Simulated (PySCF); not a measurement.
C2H14Si4: NMR shielding calculation

The run: NMR shielding calculation of C2H14Si4, SMILES C[SiH2][SiH2][Si@H](C)[SiH3]. Method and program: GIAO mPW1PW91/pcSseg-1 NMR shielding, non-relativistic, IEF-PCM dichloromethane (PySCF 2.14.0).

The geometry comes from this level: GFN2-xTB. Figures and captions count atoms from 1; the log counts them from 0 in places.

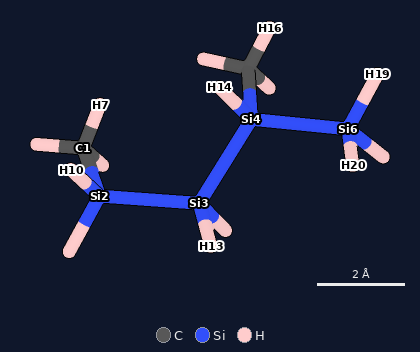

The input geometry (stick view, seen at a tilt; atoms are numbered from 1 in the order of the input). Bond lengths as drawn: C–H 1.09 Å, C–Si 1.90 to 1.91 Å, H–Si 1.47 to 1.48 Å and Si–Si 2.32 to 2.33 Å.

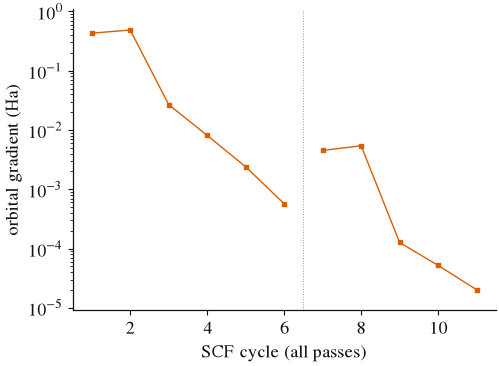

Convergence of the self-consistent field: orbital gradient against the SCF cycle. The dotted line marks the change from a coarse to the final integration grid. The first 6 cycles use a coarse grid, the final grid takes over at cycle 7, and the field converges after 11 cycles in all.

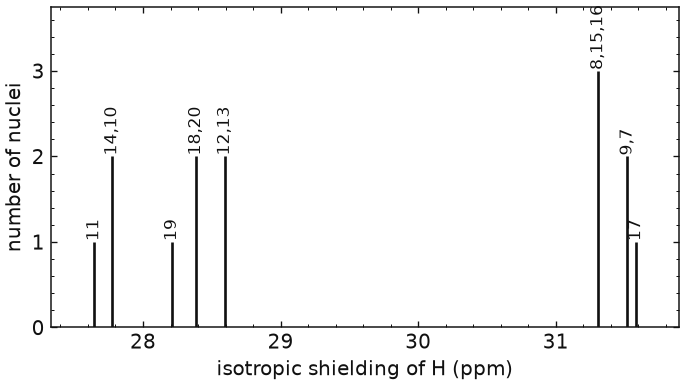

Isotropic shieldings of the hydrogen nuclei in this fixed geometry, labelled by atom number; shielding grows to the right, so chemical shift grows to the left. The least shielded is H11 (27.6 ppm), the most shielded H17 (31.6 ppm).

The input that produced these results follows, with the program's output.

### Input file
```
{"job": {"xc": "mPW1PW91", "basis": "pcSseg-1", "solvent": "dichloromethane", "kind": "nmr", "pop": false}, "charge": 0, "multiplicity": 1}
C     -2.967713     1.212746     0.035938
Si    -2.672404    -0.658867     0.198965
Si    -0.525450    -1.187780    -0.507924
Si     1.288064    -0.307629     0.669504
C      1.287142     1.588805     0.432201
Si     3.412645    -1.115056     0.184154
H     -2.268930     1.775391     0.648949
H     -3.969975     1.487469     0.351237
H     -2.844646     1.545873    -0.990968
H     -2.880027    -1.008782     1.613478
H     -3.757369    -1.328446    -0.536528
H     -0.377779    -0.822884    -1.930590
H     -0.378936    -2.654012    -0.529039
H      1.027154    -0.491389     2.117881
H      0.347155     2.032212     0.747967
H      2.077097     2.062891     1.007619
H      1.438838     1.854585    -0.610472
H      3.777163    -0.891200    -1.218715
H      4.495879    -0.521990     0.976714
H      3.486946    -2.561257     0.407620
```

The first line tells a small driver script what to run in PySCF; the rest is the geometry in Å.

Launch command:
```bash
OMP_NUM_THREADS=1 python <driver script> task.json out
```

### Log
```
coarse grid: 17352 points
cycle   1  E = -1242.5180411987  dE = -1.529e-01  |g| = 4.299e-01  |ddm| = 3.797e+00
cycle   2  E = -1242.5030039966  dE =  1.504e-02  |g| = 4.851e-01  |ddm| = 7.488e-01
cycle   3  E = -1242.5662624776  dE = -6.326e-02  |g| = 2.680e-02  |ddm| = 4.258e-01
cycle   4  E = -1242.5664705484  dE = -2.081e-04  |g| = 8.102e-03  |ddm| = 4.363e-02
cycle   5  E = -1242.5664883783  dE = -1.783e-05  |g| = 2.400e-03  |ddm| = 1.350e-02
cycle   6  E = -1242.5664898949  dE = -1.517e-06  |g| = 5.716e-04  |ddm| = 3.195e-03
final grid: 145328 points
cycle   7  E = -1242.5960143444  dE = -2.374e-05  |g| = 4.524e-03  |ddm| = 1.993e-02
cycle   8  E = -1242.5960119641  dE =  2.380e-06  |g| = 5.425e-03  |ddm| = 8.000e-03
cycle   9  E = -1242.5960196207  dE = -7.657e-06  |g| = 1.271e-04  |ddm| = 4.320e-03
cycle  10  E = -1242.5960196240  dE = -3.276e-09  |g| = 5.211e-05  |ddm| = 2.186e-04
cycle  11  E = -1242.5960196246  dE = -6.080e-10  |g| = 2.032e-05  |ddm| = 7.645e-05
converged SCF energy = -1242.5960196246

GIAO shielding tensors (ppm)
atom      isotropic    diamagn.    paramagn.     s11        s22        s33       span
  0 C      193.836     254.300     -60.464    187.675    195.644    198.189     10.514
  1 Si     418.684     880.608    -461.924    395.547    404.089    456.415     60.867
  2 Si     470.746     882.536    -411.790    461.242    470.498    480.499     19.257
  3 Si     427.933     882.072    -454.139    401.806    419.080    462.913     61.106
  4 C      192.456     255.058     -62.602    187.158    194.146    196.062      8.905
  5 Si     456.537     880.030    -423.493    435.704    453.646    480.262     44.558
  6 H       31.521      33.545      -2.024     26.128     30.371     38.064     11.935
  7 H       31.271      27.495       3.776     26.056     27.766     39.991     13.935
  8 H       31.519      31.874      -0.355     27.183     29.333     38.042     10.859
  9 H       27.794      30.000      -2.206     24.709     25.827     32.845      8.136
 10 H       27.643      29.217      -1.575     23.789     25.612     33.527      9.739
 11 H       28.583      31.450      -2.867     25.029     26.896     33.824      8.795
 12 H       28.603      30.698      -2.095     24.138     27.022     34.648     10.510
 13 H       27.753      31.024      -3.271     24.791     25.918     32.551      7.760
 14 H       31.303      33.575      -2.272     25.265     29.838     38.807     13.542
 15 H       31.344      30.474       0.869     25.867     28.635     39.528     13.660
 16 H       31.582      32.923      -1.341     27.904     28.803     38.039     10.135
 17 H       28.367      29.231      -0.864     24.988     26.540     33.574      8.586
 18 H       28.208      28.720      -0.512     24.635     25.881     34.108      9.473
 19 H       28.399      28.984      -0.586     24.644     26.390     34.161      9.517
```

### Key numbers

| quantity | value |
| --- | --- |
| outcome | converged |
| total energy | −1242.596020 hartree |
| HOMO | −7.78 eV |
| LUMO | −0.68 eV |
| dipole moment | 1.60 D |
| isotropic shielding, C | 192.5 to 193.8 ppm |
| isotropic shielding, Si | 418.7 to 470.7 ppm |
| isotropic shielding, H | 27.6 to 31.6 ppm |
| hardware | 1 CPU thread, shared host |
| wall time | 29 s |
| peak memory | 1.1 GiB |

Hardware: one thread of Arm Neoverse V1. The machine was shared with other jobs.
